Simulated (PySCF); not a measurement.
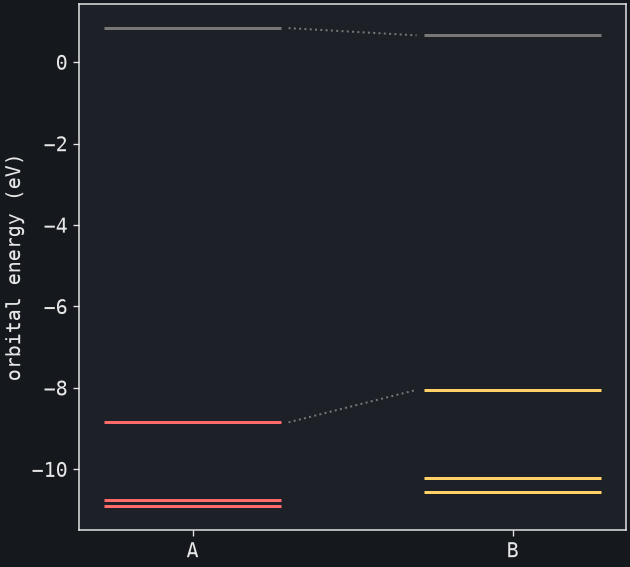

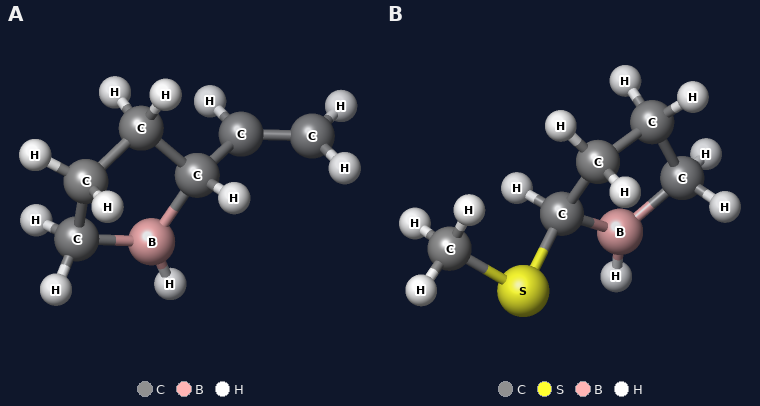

Related molecules: A is C₆H₁₁B, SMILES C=C[C@@H]1BCCC1; B is C₅H₁₁BS, SMILES CS[C@@H]1BCCC1. Frontier orbital energies, ωB97X-D/def2-SVPD in PySCF, at a GFN2-xTB geometry (no frequency check); drawn are at most three filled levels and, in grey, the LUMO with any level within 0.03 eV of it; dotted lines join the HOMOs and the LUMOs.

Question: What does the change do to the frontier levels?

Answer: From A to B the HOMO rises by 0.80 eV and the LUMO falls by 0.18 eV, so the separation goes from 9.68 to 8.71 eV.

Caveats, for all or some of the runs: empty levels above zero depend strongly on the basis; one conformer of a flexible molecule; the tight-binding geometry is rougher than a DFT one and adds to the error.

Cost: of two timed runs behind this (TDDFT wB97X-D/def2-SVPD; inputs of 18 atoms), the shorter needed 46 s of wall time and the longer 49 s, on one thread of Arm Neoverse V1. The hosts were shared with other jobs.
